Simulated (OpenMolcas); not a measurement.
## Run report: NClO, excited-state calculation (part 1 of 4)

The run: excited-state calculation of NClO (nitrosyl chloride). Method and program: CASPT2/ANO-RCC-VDZP, DKH2 (OpenMolcas 26.06).

The geometry comes from this level: GFN2-xTB.

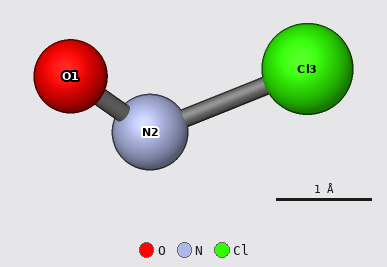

Figure 1. The input geometry (ball-and-stick view, seen at a tilt; atoms are numbered from 1 in the order of the input). Bond lengths as drawn: Cl–N 1.79 Å and N–O 1.16 Å.

Input file:
```
* ClNO CASPT2

&GATEWAY
 COORD = struct.xyz
 BASIS = ANO-RCC-VDZP
 GROUP = NoSym

&SEWARD

&RASSCF
 FILEORB = $CurrDir/step2.RasOrb
 SPIN = 1
 NACTEL = 10 0 0
 INACTIVE = 11
 RAS2 = 8
 CIROOT = 3 3 1
 ORBLISTING = Nothing
 ORBAPPEAR = Compact

&CASPT2
 MULTISTATE = all
 IMAGINARY = 0.2

&RASSI
 NROFJOBIPHS = 1 all
 IPHNAMES
 JOBMIX
 EJOB
```

File struct.xyz:
```
3

O      0.995450    -0.326040     0.512650
N      0.005860    -0.551390    -0.056070
Cl    -1.001310     0.877440    -0.456580
```

Run on 1 thread of Arm Neoverse V1, 24 GiB of memory available, shared host.

Launched with:
```bash
export MOLCAS_MEM=1860
pymolcas step3.input > step3.log
```

Log:
```
--- Start Module: gateway ---

                                              &GATEWAY

                       available to each process: 1.9 GB of memory, 1 thread

++    Symmetry information:
      ---------------------

                    Character Table for C1

                             E
                    a        1  x, y, xy, Rz, z, xz, Ry, yz, Rx, I
--

++    Basis set information:
      ----------------------

      Basis set label: O.ANO-RCC...3S2P1D.

      Electronic valence basis set:
      ------------------
      Associated Effective Charge   8.000000 au
      Associated Actual Charge      8.000000 au
      Nuclear Model: Point charge

      Shell  nPrim  nBasis  Cartesian Spherical Contaminant
         s      14       3        X
         p       9       2        X
         d       4       1                 X

      Basis set label: N.ANO-RCC...3S2P1D.

      Electronic valence basis set:
      ------------------
      Associated Effective Charge   7.000000 au
      Associated Actual Charge      7.000000 au
      Nuclear Model: Point charge

      Shell  nPrim  nBasis  Cartesian Spherical Contaminant
         s      14       3        X
         p       9       2        X
         d       4       1                 X

      Basis set label: CL.ANO-RCC...4S3P1D.

      Electronic valence basis set:
      ------------------
      Associated Effective Charge  17.000000 au
      Associated Actual Charge     17.000000 au
      Nuclear Model: Point charge

      Shell  nPrim  nBasis  Cartesian Spherical Contaminant
         s      17       4        X
         p      12       3        X
         d       5       1                 X
--

++    Molecular structure info:
      -------------------------

                    ************************************************
                    **** Cartesian Coordinates / bohr, angstrom ****
                    ************************************************

     Center  Label                x              y              z                     x              y              z
        1      O1               1.881128      -0.616126       0.968768              0.995450      -0.326040       0.512650
        2      N2               0.011074      -1.041976      -0.105957              0.005860      -0.551390      -0.056070
        3      CL3             -1.892202       1.658121      -0.862811             -1.001310       0.877440      -0.456580

                    ***************************************
                    *    InterNuclear Distances / bohr    *
                    ***************************************

               1 O1            2 N2            3 CL3
    1 O1       0.000000
    2 N2       2.198519        0.000000
    3 CL3      4.771258        3.389072        0.000000

                    *******************************************
                    *    InterNuclear Distances / angstrom    *
                    *******************************************

               1 O1            2 N2            3 CL3
    1 O1       0.000000
    2 N2       1.163406        0.000000
    3 CL3      2.524841        1.793420        0.000000
--

            Nuclear Potential Energy             89.08856405 au

--- Stop Module: gateway /rc=_RC_ALL_IS_WELL_ ---

--- Start Module: seward ---

                                              &SEWARD

                       available to each process: 1.9 GB of memory, 1 thread

               SEWARD will generate:
                  Multipole Moment integrals up to order  2
                  Kinetic Energy integrals
                  Nuclear Attraction integrals (point charge)
                  One-Electron Hamiltonian integrals
                  Velocity integrals
                  Relativistic Douglas-Kroll-Hess integrals:
                    - Parametrization         : EXP
                    - DKH order of Hamiltonian: 2
                    - DKH order of Properties : 0
                         - multipole moment operators
                         - electric potential operators
                         - contact operators
                  Orbital angular momentum around ( -0.5530   0.5162  -0.2487 )
                  Velocity quadrupole around ( -0.5530   0.5162  -0.2487 )
                  Atomic mean-field integrals
                  Two-Electron Repulsion integrals

                   Integrals are discarded if absolute value <: 1.00E-14
                   Integral cutoff threshold is set to       <: 1.00E-16

            Nuclear Potential Energy             89.08856405 au

      Basis set specifications :
      Symmetry species         a
      Basis functions           46

--- Stop Module: seward /rc=_RC_ALL_IS_WELL_ ---
--- Module seward spent 2 seconds ---

--- Start Module: rasscf ---

                                              &RASSCF

                       available to each process: 1.9 GB of memory, 1 thread

      Header of the ONEINT file:
      --------------------------

      OrdInt status: non-squared

      Cartesian coordinates in angstrom:
      -----------------------------------------------------
      No.  Label        X            Y            Z
      -----------------------------------------------------
       1   O1         0.99545000  -0.32604000   0.51265000
       2   N2         0.00586000  -0.55139000  -0.05607000
       3   CL3       -1.00131000   0.87744000  -0.45658000
      -----------------------------------------------------
      Nuclear repulsion energy =   89.08856405

++    Wave function specifications:
      -----------------------------

      Number of closed shell electrons          22
      Number of electrons in active shells      10
      Max number of holes in RAS1 space          0
      Max nr of electrons in RAS3 space          0
      Number of inactive orbitals               11
      Number of active orbitals                  8
      Number of secondary orbitals              27
      Spin quantum number                      0.0
      State symmetry                             1
--

++    Orbital specifications:
      -----------------------

      Symmetry species                           1
                                                 a
      Frozen orbitals                            0
      Inactive orbitals                         11
      Active orbitals                            8
      RAS1 orbitals                              0
      RAS2 orbitals                              8
      RAS3 orbitals                              0
      Secondary orbitals                        27
      Deleted orbitals                           0
      Number of basis functions                 46
--

++    CI expansion specifications:
      ----------------------------

      Number of CSFs                          1176
      Number of spin combinations             1596
      Number of determinants                  3136
      Number of root(s) required                 3
      Root chosen for geometry opt.              3
      CI roots used                              1     2     3
      weights                                0.333 0.333 0.333
      highest root included in the CI            3
      max. size of the explicit Hamiltonian    200
--

++    Optimization specifications:
      ----------------------------

      RASSCF algorithm: Conventional
      Maximum number of macro iterations       200
      Maximum number of SX iterations          100
      Threshold for RASSCF energy            1.000E-08
      Threshold for max MO rotation          1.000E-01
      Threshold for max BLB element          1.000E-04
      Level shift parameter                  5.000E-01
      Make Quasi-Newton update
--

      The MO-coefficients are taken from the file:
      step2.RasOrb
      Title: RASSCF average (pseudo-natural) orbitals

      Total molecular charge    0.00

      ************************************************************************************************************************
      *                                            Wave function control section                                             *
      ************************************************************************************************************************

                                         RASSCF iterations: Energy and convergence statistics
                                         ----------------------------------------------------

          iter iter root      energy       change     param      element    value   shift minimum  type update hh:mm:ss
 Nr of preliminary CI iterations:   5
        1   1    5    0  -590.28983485    0.00E+00   1.24E-04   10  18 1 -8.35E-05   0.27   0.00    SX    NO    0:00:00
        2   1    5    0  -590.28983490   -4.72E-08* -4.94E-05   10  18 1 -4.13E-05   0.27   0.00    SX    NO    0:00:00
        3   1    4    0  -590.28983491   -6.82E-09   3.15E-05   10  18 1 -2.45E-05   0.27   0.00    SX    NO    0:00:00
        4   6    5    0  -590.28983672   -1.82E-06* -1.10E-04   16  34 1 -6.82E-05   0.27   0.00    SX    NO    0:00:00
        5   3    5    0  -590.28983675   -2.91E-08*  8.40E-05   10  18 1  2.74E-05   0.27   1.54    QN   YES    0:00:00
        6   3    4    0  -590.28983676   -7.21E-09   2.13E-05   10  18 1  9.47E-06   0.27   1.02    QN   YES    0:00:00
      Convergence after  6 iterations
        7   1    4    0  -590.28983676   -6.36E-10   2.13E-05   10  18 1  4.29E-06   0.27   1.02    QN   YES    0:00:00

      ************************************************************************************************************************
                                                      Wave function printout:
                       occupation of active orbitals, and spin coupling of open shells (u,d: Spin up or down)
      ************************************************************************************************************************

      Note: transformation to natural orbitals
      has been made, which may change the order of the CSFs.

      printout of CI-coefficients larger than  0.05 for root  1
      energy=    -590.389711
      conf/sym  11111111     Coeff  Weight
             1  22222000   0.91798 0.84269
             4  2222u0d0  -0.21257 0.04519
             6  22220020  -0.11744 0.01379
            11  222u2d00   0.07401 0.00548
            14  222udud0   0.06524 0.00426
            15  222uudd0  -0.09216 0.00849
            33  22u220d0  -0.06596 0.00435
            37  22u2d020  -0.05442 0.00296
            51  2u222d00   0.08769 0.00769
           174  22022020  -0.06033 0.00364
           192  2ud22ud0   0.06278 0.00394
           231  20222200  -0.13455 0.01810
           257  ud222u0d  -0.06425 0.00413
           285  02222002  -0.06094 0.00371
           336  2uu22dd0  -0.05506 0.00303
           369  uu222d0d  -0.05849 0.00342

      printout of CI-coefficients larger than  0.05 for root  2
      energy=    -590.277557
      conf/sym  11111111     Coeff  Weight
             2  2222ud00   0.95362 0.90939
            34  22u2dud0   0.15038 0.02261
            35  22u2udd0  -0.09553 0.00913
            52  2u22d200  -0.08081 0.00653
           111  22ud2200  -0.05272 0.00278
           175  2202ud20  -0.09758 0.00952
           191  2ud22200   0.08698 0.00757
           193  2ud2u2d0   0.07932 0.00629
           220  u2d2udud   0.05305 0.00281
           286  0222ud02  -0.06480 0.00420

      printout of CI-coefficients larger than  0.05 for root  3
      energy=    -590.202243
      conf/sym  11111111     Coeff  Weight
             4  2222u0d0  -0.33516 0.11233
            11  222u2d00  -0.87129 0.75915
            14  222udud0  -0.13995 0.01959
            15  222uudd0   0.17040 0.02904
            37  22u2d020  -0.07883 0.00621
            55  2u22udd0   0.06132 0.00376
            91  22202200   0.11818 0.01397
           133  2u2du2d0  -0.05282 0.00279
           231  20222200  -0.07064 0.00499
           233  2022u2d0  -0.05380 0.00289
           442  220u2d20   0.08201 0.00673
           461  2udu22d0  -0.06020 0.00362
           485  u2du2dud  -0.05322 0.00283
           553  022u2d02   0.05787 0.00335
           561  2uud22d0   0.06915 0.00478

      Natural orbitals and occupation numbers for root  1
      sym 1:   1.973808   1.922076   1.976046   1.981724   1.926880   0.096909   0.096290   0.026267

      Natural orbitals and occupation numbers for root  2
      sym 1:   1.975149   1.976418   1.918003   1.997125   1.012129   1.024253   0.072525   0.024398

      Natural orbitals and occupation numbers for root  3
      sym 1:   1.975698   1.957578   1.962373   1.132109   1.846904   0.909720   0.189889   0.025729

      ************************************************************************************************************************
      *                                                    Final results                                                     *
      ************************************************************************************************************************

++    Final optimization conditions:
      ------------------------------

      Average CI energy                            -590.28983676
      RASSCF energy for state  3                   -590.20224280
      Super-CI energy                                -0.00000000
      RASSCF energy change                            0.00000000
      Max change in MO coefficients               2.559E-05
      Max non-diagonal density matrix element     2.132E-05
      Maximum BLB matrix element                  4.288E-06
      (orbital pair  10,  18 in symmetry   1)
      Norm of electronic gradient            9.852E-02
--

      Final state energy(ies):
      ------------------------

::    RASSCF root number  1 Total energy:   -590.38971068
::    RASSCF root number  2 Total energy:   -590.27755681
::    RASSCF root number  3 Total energy:   -590.20224280
      Von Neumann Entropy (Root   1) =  0.66035

      Mulliken population analysis for root number:  1
      -----------------------------------------------

++    Molecular charges:
      ------------------

      Mulliken charges per centre
      ---------------------------

                O1      N2      CL3
      Total    8.0519  6.8560 17.0921

      N-E     -0.0519  0.1440 -0.0921

      Total electronic charge=   32.000000

      Total            charge=   -0.000000
--

      Expectation values of various properties for root number:  1
      -----------------------------------------------------------

++    Molecular properties:
      ---------------------

      Charge (e):
                      =   -0.0000
      Dipole Moment (debye):
      Origin of the operator (angstrom)=   -0.2926    0.2732   -0.1316
                   X=  6.5394E-01               Y= -4.7149E-01               Z=  3.0887E-01           Total=  8.6333E-01
      Quadrupole Moment (debye*angstrom):
      Origin of the operator (angstrom)=   -0.2926    0.2732   -0.1316
                  XX= -2.3248E+01              XY= -4.4539E-01              XZ= -4.7887E-01              YY= -2.3523E+01
                  YZ= -3.5741E-01              ZZ= -2.2764E+01
      In traceless form (debye*angstrom)
                  XX= -1.0503E-01              XY= -6.6808E-01              XZ= -7.1831E-01              YY= -5.1657E-01
                  YZ= -5.3612E-01              ZZ=  6.2160E-01
--

      LoProp population analysis for root number:  1
      -----------------------------------------------

++    LoProp analysis:
      ----------------

++    Static properties:
      ------------------

      LoProp Charges per center

                   O1       N2       CL3
      Nuclear      8.0000   7.0000  17.0000
      Electronic  -8.0630  -6.8534 -17.0837

      Total       -0.0630   0.1466  -0.0837
--

      Natural Bond Order analysis for root number:  1
```

The OpenMolcas run behind this (3 atoms in its input) needed 8.7 s of wall time on one thread of Arm Neoverse V1. The machine was shared with other jobs, which can slow a run.
